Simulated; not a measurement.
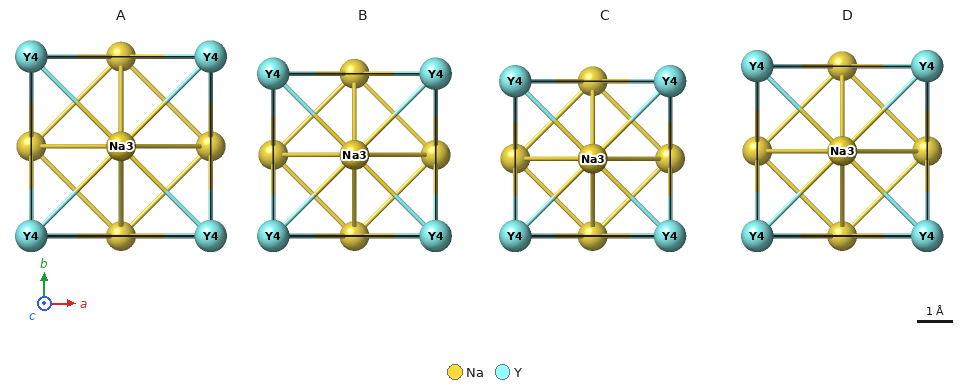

4 geometries from one relaxation of solid Na$_{3}$Y (built on the Cu3Au (L1_2)_221 type) (coarse preliminary run), in shuffled order. Style: ball-and-stick. Shown: the cell of the calculation, along the c axis.

Case: Cu3Au (L1_2) type (Pm-3m, No. 221).

The calculation used DFT PBE, scalar-relativistic, plane waves, PAW. (plane-wave cutoff 420 eV; k-point mesh 4 × 4 × 4; occupations gaussian; smearing width 0.1 eV; no spin polarisation; cell and atoms relaxed; force threshold 0.04 eV/Å; at most 70 steps)

Question: Order the frames from highest to lowest energy.

Answer: C, B, D, A. They are steps 0, 1, 2, 7, at +416 meV per atom, +183 meV per atom, +56.7 meV per atom relative to the last. Over 5 accepted moves (7 points after the start) the energy falls by 416 meV per atom. All forces vanish by symmetry, so only the cell relaxes. The pressure goes from 15.11 to 0.25 GPa. At 2 points the geometry stayed and the basis and grid were re-selected for the new cell (energy shift of 13.0 meV per atom at most each time). The atoms keep their places relative to the cell (all moves are under 0.005 Å). The volume changes by +55.8 %, with a = b = c 4.428 → 5.134 Å (+15.9 %). Some distances before and after: Na–Na 3.131 → 3.630 Å, Na–Y 3.131 → 3.630 Å. The space group stays Pm-3m (No. 221).

Timing: the PBE cell relaxation behind this (4 atoms in its input) took 6.2 s of wall time on one thread of Intel Xeon Platinum 8581C (Emerald Rapids), with a peak memory of 0.43 GiB. The command was `dft run input.yaml --threads 1 --pin off --max-ram 2560MiB --backend cpu --events-out ev --progress --plain --runs-dir out`. The host was shared, and the program was a development build.
